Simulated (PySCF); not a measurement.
## Property calculation of SiH₃F

- system: SiH₃F
- method: HF/aug-cc-pVDZ, RHF (PySCF 2.14.0)

The geometry comes from this level: PBE0-D4/def2-TZVP.

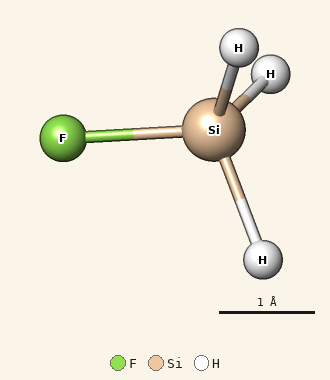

**Figure 1.** The input geometry (ball-and-stick view, seen at an oblique angle).

## The input (job.py)
```python
# F[SiH3]
import numpy
from pyscf import gto, scf, lo

mol = gto.M(
    atom=[
    ('F', (-1.274600, 0.162800, 0.858000)),
    ('Si', (0.043300, -0.019300, -0.030700)),
    ('H', (-0.367800, -0.192600, -1.443700)),
    ('H', (0.768600, -1.217900, 0.451600)),
    ('H', (0.880500, 1.193400, 0.123400)),
],
    basis='aug-cc-pvdz',
    verbose=3,
    max_memory=40,
    spin=0,
)

myscf = mol.RHF()
myscf.max_cycle = 60
myscf.direct_scf_tol = 1e-10
myscf.conv_tol = 1e-08
myscf.kernel()

etot = myscf.e_tot
print(f'total energy: {etot:.8f} hartree')
dip = myscf.dip_moment()
pop, q = myscf.mulliken_pop()
quad = myscf.quad_moment()
occ = myscf.mo_coeff[:, myscf.mo_occ > 0]
iaos = lo.vec_lowdin(lo.iao.iao(mol, occ), myscf.get_ovlp())
c = iaos.T @ myscf.get_ovlp() @ occ
pop_iao, q_iao = scf.hf.mulliken_pop(lo.iao.reference_mol(mol), (c * myscf.mo_occ[myscf.mo_occ > 0]) @ c.T, numpy.eye(c.shape[0]), verbose=0)
print('IAO charges', numpy.round(q_iao, 4))
```

Launched with:
```bash
OMP_NUM_THREADS=1 python job.py
```

## The program's output
```
converged SCF energy = -390.176920946008
total energy: -390.17692095 hartree
Dipole moment(X, Y, Z, Debye):  1.23530, -0.17054, -0.83273
 ** Mulliken pop  **
pop of  0 F 1s            2.00220
pop of  0 F 2s            0.87815
pop of  0 F 3s            1.06077
pop of  0 F 4s            0.15256
pop of  0 F 2px           1.07256
pop of  0 F 2py           1.14382
pop of  0 F 2pz           1.11217
pop of  0 F 3px           0.73423
pop of  0 F 3py           0.75476
pop of  0 F 3pz           0.74564
pop of  0 F 4px           0.04842
pop of  0 F 4py           0.02610
pop of  0 F 4pz           0.03601
pop of  0 F 3dxy          0.00044
pop of  0 F 3dyz          0.00018
pop of  0 F 3dz^2         0.00040
pop of  0 F 3dxz          0.00087
pop of  0 F 3dx2-y2       0.00055
pop of  0 F 4dxy          0.00226
pop of  0 F 4dyz          0.00161
pop of  0 F 4dz^2         0.00201
pop of  0 F 4dxz          0.00609
pop of  0 F 4dx2-y2       0.00408
pop of  1 Si 1s           2.00009
pop of  1 Si 2s           2.01845
pop of  1 Si 3s           0.69319
pop of  1 Si 4s           0.09234
pop of  1 Si 5s          -0.02811
pop of  1 Si 2px          2.00057
pop of  1 Si 2py          2.00062
pop of  1 Si 2pz          2.00060
pop of  1 Si 3px          0.32341
pop of  1 Si 3py          0.50121
pop of  1 Si 3pz          0.42222
pop of  1 Si 4px          0.10857
pop of  1 Si 4py          0.29850
pop of  1 Si 4pz          0.21414
pop of  1 Si 5px         -0.00193
pop of  1 Si 5py          0.00035
pop of  1 Si 5pz         -0.00067
pop of  1 Si 3dxy         0.10628
pop of  1 Si 3dyz         0.02234
pop of  1 Si 3dz^2        0.10306
pop of  1 Si 3dxz         0.04006
pop of  1 Si 3dx2-y2      0.02835
pop of  1 Si 4dxy         0.01036
pop of  1 Si 4dyz         0.00319
pop of  1 Si 4dz^2        0.01036
pop of  1 Si 4dxz         0.00173
pop of  1 Si 4dx2-y2      0.00166
pop of  2 H 1s            0.73659
pop of  2 H 2s            0.30820
pop of  2 H 3s            0.00609
pop of  2 H 2px           0.00120
pop of  2 H 2py           0.00085
pop of  2 H 2pz           0.01045
pop of  2 H 3px          -0.00466
pop of  2 H 3py           0.00089
pop of  2 H 3pz           0.02150
pop of  3 H 1s            0.73663
pop of  3 H 2s            0.30809
pop of  3 H 3s            0.00608
pop of  3 H 2px           0.00302
pop of  3 H 2py           0.00779
pop of  3 H 2pz           0.00169
pop of  3 H 3px           0.01064
pop of  3 H 3py           0.00979
pop of  3 H 3pz          -0.00270
pop of  4 H 1s            0.73663
pop of  4 H 2s            0.30808
pop of  4 H 3s            0.00608
pop of  4 H 2px           0.00389
pop of  4 H 2py           0.00794
pop of  4 H 2pz           0.00067
pop of  4 H 3px           0.01286
pop of  4 H 3py           0.00602
pop of  4 H 3pz          -0.00115
 ** Mulliken atomic charges  **
charge of    0F =     -0.78589
charge of    1Si =      1.02907
charge of    2H =     -0.08111
charge of    3H =     -0.08104
charge of    4H =     -0.08103
Traceless quadrupole moment (Debye*A):

IAO charges [-0.5909  1.1302 -0.1798 -0.1798 -0.1798]
```

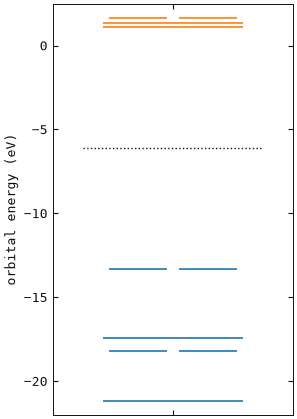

**Figure 2.** Orbital energies near the frontier; the dotted line parts filled from empty levels, and levels within 0.02 eV of each other stand side by side. Highest filled −13.33 eV, lowest empty 1.09 eV, 14.42 eV apart.

## Key numbers

```json
{"quantity": "outcome", "value": "converged"}
{"quantity": "total energy", "value": "−390.176921 hartree"}
{"quantity": "basis functions", "value": "77"}
{"quantity": "HOMO", "value": "−13.33 eV"}
{"quantity": "LUMO", "value": "1.09 eV"}
{"quantity": "dipole moment", "value": "1.50 D"}
{"quantity": "hardware", "value": "1 thread of Arm Neoverse V1, 24 GiB of memory available, shared host"}
{"quantity": "wall time", "value": "3.3 s"}
{"quantity": "peak memory", "value": "0.12 GiB"}
```
